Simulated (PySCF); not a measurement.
Geometry relaxation of C₄H₁₀S

- system: C₄H₁₀S, SMILES CCCCS
- method: PBE0-D3(BJ)/def2-SVP geometry optimisation, gas phase (PySCF 2.14.0)

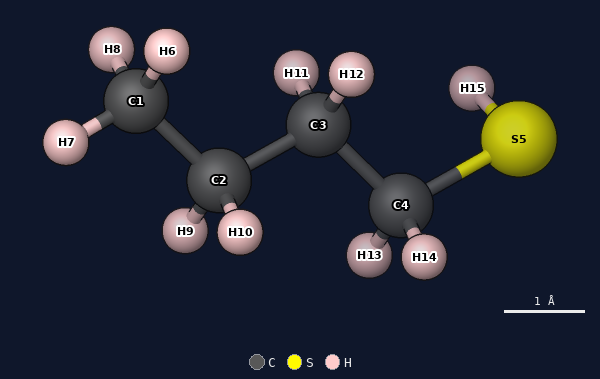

*The input geometry (ball-and-stick view, seen at a tilt; atoms are numbered from 1 in the order of the input).*

Bond lengths as drawn: C–C 1.52 to 1.53 Å, C–H 1.09 to 1.10 Å, C–S 1.82 Å and H–S 1.34 Å.

The input
```
{"job": {"xc": "PBE0", "basis": "def2-SVP", "d3": "d3bj", "grid": 1, "kind": "geom"}, "charge": 0, "multiplicity": 1}
C     -2.059433     0.573763     0.451983
C     -0.912032    -0.034500    -0.338735
C      0.382866    -0.053220     0.475837
C      1.525030    -0.665868    -0.329911
S      3.056898    -0.690290     0.644726
H     -2.254328     0.000925     1.364230
H     -2.974132     0.576945    -0.149037
H     -1.835886     1.607080     0.735892
H     -0.764493     0.542115    -1.259357
H     -1.180745    -1.055347    -0.634470
H      0.637103     0.972751     0.770765
H      0.220745    -0.627836     1.396600
H      1.705030    -0.090648    -1.243724
H      1.284093    -1.694014    -0.618240
H      3.169283     0.638143     0.790995
```

The first line tells a small driver script what to run in PySCF; the rest is the geometry in Å.

Machine: 1 CPU thread, shared host.

Run as:
```bash
OMP_NUM_THREADS=1 python <driver script> task.json out
```

Output
```
step   0  E = -556.07414088  max force = 0.018327
step   1  E = -556.07594087  max force = 0.004302
step   2  E = -556.07607514  max force = 0.000732
step   3  E = -556.07608295  max force = 0.000216
optimisation converged
```

Trajectory as extended XYZ (Å, eV, eV/Å), 4 frames, from step=0 to step=3
```
15
Properties=species:S:1:pos:R:3:forces:R:3 step=0 energy=-15131.54810
C    -2.0594    0.5738    0.4520    0.0619  -0.1539  -0.3493
C    -0.9120   -0.0345   -0.3387   -0.0052   0.3097   0.6850
C     0.3829   -0.0532    0.4758   -0.3718  -0.4048  -0.9424
C     1.5250   -0.6659   -0.3299   -0.0794   0.7151   0.7426
S     3.0569   -0.6903    0.6447    0.3303  -0.6043  -0.0430
H    -2.2543    0.0009    1.3642   -0.0599  -0.0740   0.2096
H    -2.9741    0.5769   -0.1490   -0.2499   0.0583  -0.0193
H    -1.8359    1.6071    0.7359    0.0095   0.2110   0.0998
H    -0.7645    0.5421   -1.2594    0.0774   0.0528  -0.2511
H    -1.1807   -1.0554   -0.6345    0.0169  -0.2303  -0.1297
H     0.6371    0.9728    0.7708    0.1053   0.1576   0.0914
H     0.2208   -0.6278    1.3966    0.1030  -0.0635   0.1689
H     1.7050   -0.0906   -1.2437   -0.0371   0.0132  -0.2572
H     1.2841   -1.6940   -0.6182    0.1420  -0.2313   0.0133
H     3.1693    0.6381    0.7910   -0.0431   0.2445  -0.0185
15
Properties=species:S:1:pos:R:3:forces:R:3 step=1 energy=-15131.59708
C    -2.0982    0.5703    0.4228    0.0348   0.0124   0.0429
C    -0.9257   -0.0265   -0.3410   -0.0179  -0.0473  -0.1036
C     0.3667   -0.0505    0.4637    0.1019   0.0526   0.1499
C     1.5495   -0.6297   -0.2928   -0.0030  -0.1043  -0.0696
S     3.1041   -0.7362    0.6597   -0.2212   0.0920  -0.0824
H    -2.3004    0.0010    1.3453   -0.0064   0.0238  -0.0233
H    -3.0220    0.5732   -0.1776    0.0539  -0.0114   0.0103
H    -1.8890    1.6120    0.7186   -0.0209  -0.0277  -0.0020
H    -0.7649    0.5419   -1.2751    0.0001  -0.0199   0.0118
H    -1.1743   -1.0566   -0.6548    0.0039   0.0228  -0.0097
H     0.6209    0.9762    0.7818   -0.0333   0.0279   0.0343
H     0.2222   -0.6281    1.3923   -0.0051   0.0124   0.0216
H     1.7295   -0.0709   -1.2259    0.0302  -0.0310   0.0129
H     1.3406   -1.6717   -0.5838    0.0141  -0.0070  -0.0364
H     3.2424    0.5968    0.8256    0.0688   0.0047   0.0431
15
Properties=species:S:1:pos:R:3:forces:R:3 step=2 energy=-15131.60074
C    -2.0932    0.5687    0.4230   -0.0067   0.0015  -0.0050
C    -0.9217   -0.0273   -0.3405   -0.0300  -0.0001   0.0007
C     0.3677   -0.0461    0.4691    0.0205   0.0044  -0.0007
C     1.5404   -0.6303   -0.2988    0.0377   0.0248   0.0279
S     3.0872   -0.7338    0.6544    0.0042  -0.0326  -0.0029
H    -2.2982    0.0014    1.3451   -0.0012  -0.0011  -0.0029
H    -3.0128    0.5674   -0.1810   -0.0107   0.0029   0.0021
H    -1.8893    1.6107    0.7179   -0.0015  -0.0007  -0.0031
H    -0.7597    0.5392   -1.2749    0.0026   0.0005   0.0048
H    -1.1680   -1.0573   -0.6544    0.0015   0.0034   0.0013
H     0.6177    0.9822    0.7881   -0.0023  -0.0091  -0.0091
H     0.2236   -0.6221    1.3992    0.0066  -0.0006  -0.0074
H     1.7243   -0.0742   -1.2320   -0.0117   0.0017  -0.0008
H     1.3311   -1.6722   -0.5917    0.0067   0.0058   0.0065
H     3.2525    0.5949    0.8353   -0.0157  -0.0007  -0.0114
15
Properties=species:S:1:pos:R:3:forces:R:3 step=3 energy=-15131.60095
C    -2.0955    0.5688    0.4225    0.0055  -0.0006  -0.0009
C    -0.9221   -0.0264   -0.3395   -0.0078  -0.0014   0.0038
C     0.3691   -0.0447    0.4696   -0.0011  -0.0010  -0.0007
C     1.5421   -0.6292   -0.2980    0.0111   0.0032   0.0094
S     3.0887   -0.7389    0.6535   -0.0041  -0.0022  -0.0016
H    -2.3007    0.0016    1.3445   -0.0008  -0.0010   0.0005
H    -3.0151    0.5665   -0.1818   -0.0015  -0.0003  -0.0009
H    -1.8930    1.6111    0.7169   -0.0005   0.0014  -0.0006
H    -0.7600    0.5399   -1.2738    0.0020   0.0014   0.0004
H    -1.1674   -1.0566   -0.6532    0.0017   0.0001  -0.0002
H     0.6190    0.9836    0.7881   -0.0011  -0.0005  -0.0052
H     0.2260   -0.6209    1.3996    0.0015  -0.0001  -0.0003
H     1.7251   -0.0728   -1.2310   -0.0024   0.0011  -0.0014
H     1.3317   -1.6706   -0.5912   -0.0051   0.0007  -0.0034
H     3.2535    0.5899    0.8325    0.0026  -0.0006   0.0009
```

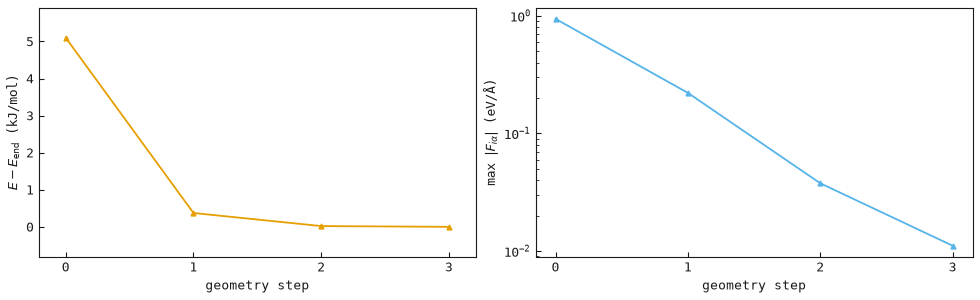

*Progress of the relaxation, step by step (steps are counted from 0).*

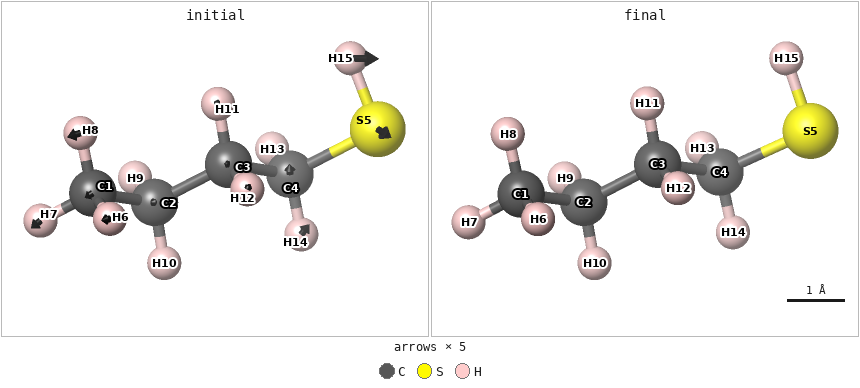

*Before (left) and after (right) the relaxation, at one scale (ball-and-stick view, seen at a tilt). The black arrows give the displacements, magnified 5 times.*

After 3 geometry steps the energy has fallen by 5.10 kJ/mol. Largest force component: 0.94 eV/Å at the start, 0.011 eV/Å at the end. The atom that moves furthest after the best rigid fit is H15 (0.10 Å). Largest moves by element: H 0.10 Å, S 0.07 Å, C 0.04 Å. Among the contacts that change: S5–H15 1.341 → 1.351 Å, C2–H10 1.096 → 1.105 Å, C3–H11 1.097 → 1.105 Å, C1–H6 1.095 → 1.102 Å. Among the angles that change: S5–C4–H14 108.3° → 104.2°, C3–C4–S5 110.7° → 114.5°, C2–C3–C4 110.9° → 113.0°. (Atoms are counted from 1 in the order of the input.)

Summary

| quantity | value |
| --- | --- |
| outcome | converged |
| total energy | −556.076083 hartree |
| dipole moment | 1.71 D |
| point group | C1 |
| wall time | 16 s |
| peak memory | 0.53 GiB |
